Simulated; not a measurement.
# Depolarisation of K on Al(110): the Topping model put to the test

In Topping's model the dipole per adsorbate falls as μ = μ₀/(1 + 9αn^(3/2)), with n the density and α a polarisability, so 1/μ is a straight line in n^(3/2).

**Method.** Plane waves with PAW datasets (the program's set soft_2), PBE-D3(BJ); 5 layers at the tabulated experimental lattice constant with the lower two held, adsorbates relaxed from the longbridge site, dipole correction. μ is the change of the cell's dipole per adsorbate, positive end outwards.

```
     run  n^(3/2) (nm⁻³)  1/μ (1/D)
0.111 ML            0.94      0.263
 0.25 ML            3.16          ?
    1 ML           25.32      3.006
```

**Question.** What value belongs in the row marked “?”, and how far can the other rows tell?

Two rows fix a line: slope = (3.006 − 0.263) / (25.32 − 0.94) = 0.1125, intercept 0.1574. The intercept gives μ₀ = 1/0.1574 = 6.35 D, and slope over intercept 9α = 0.715 nm³, or α = 79 Å³, an effective value that holds the metal's image. At 3.16 it gives 0.1125 × 3.16 + 0.1574 = 0.513 1/D. Rounding of the rows alone allows about ±0.001 1/D there; two rows can't show whether the line holds.

The run itself gives 0.362 1/D: a miss of −0.151 1/D, or 41.7 % of the value. In dipoles that is 1.95 D predicted against 2.76 D found. A miss this large means that the model doesn't hold over this range, and μ₀ and α above are fit values without physical meaning.

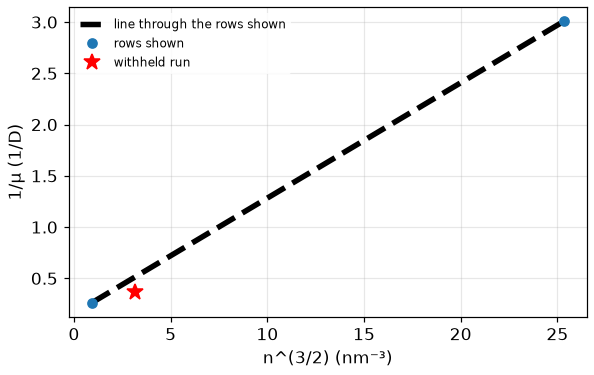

The fit and the withheld run.

Caveats: Heights and bonding change with coverage, which the model leaves out; its factor is about 9 for square and hexagonal arrays and differs for rectangular ones and rows; and slabs this thin add errors of their own. Other coverages were run too and are left out of this fit, which takes cells with one adsorbate each. The test is put only to electropositive adsorbates whose dipole falls by a fifth or more between the two rows shown.

Wall times in the study that this comes from, which may hold more runs than are used here, all on 4 threads of Arm Neoverse V2, shared host:

| run | level | formula | atoms | k-mesh | cutoff | wall time |
| --- | --- | --- | --- | --- | --- | --- |
| relaxation of atoms | PBE-D3(BJ) | Al | 5 | 8×10×1 | 420 eV | 6 s |
| relaxation of atoms | PBE-D3(BJ) | KAl45 | 46 | 3×4×1 | 420 eV | 5.7 min |
| relaxation of atoms and DOS | PBE-D3(BJ) | KAl20 | 21 | 4×5×1 | 420 eV | 1.8 min |
| relaxation of atoms and DOS | PBE-D3(BJ) | KAl10 | 22 | 4×5×1 | 420 eV | 1.9 min |
| relaxation of atoms | PBE-D3(BJ) | KAl5 | 6 | 8×10×1 | 420 eV | 19 s |
| SCF | revPBE | KAl20 | 21 | 4×5×1 | 420 eV | 21 s |
| SCF | r2SCAN | KAl20 | 21 | 4×5×1 | 500 eV | 46 s |
| SCF | LDA | KAl20 | 21 | 4×5×1 | 420 eV | 21 s |
| SCF | PBE | KAl20 | 21 | 4×5×1 | 850 eV | 91 s |

[Logs are printed without paths, hosts, clocks, repeated set-up lines and the standing remarks that a program may print on its own settings, such as how far it seeks lower states.]
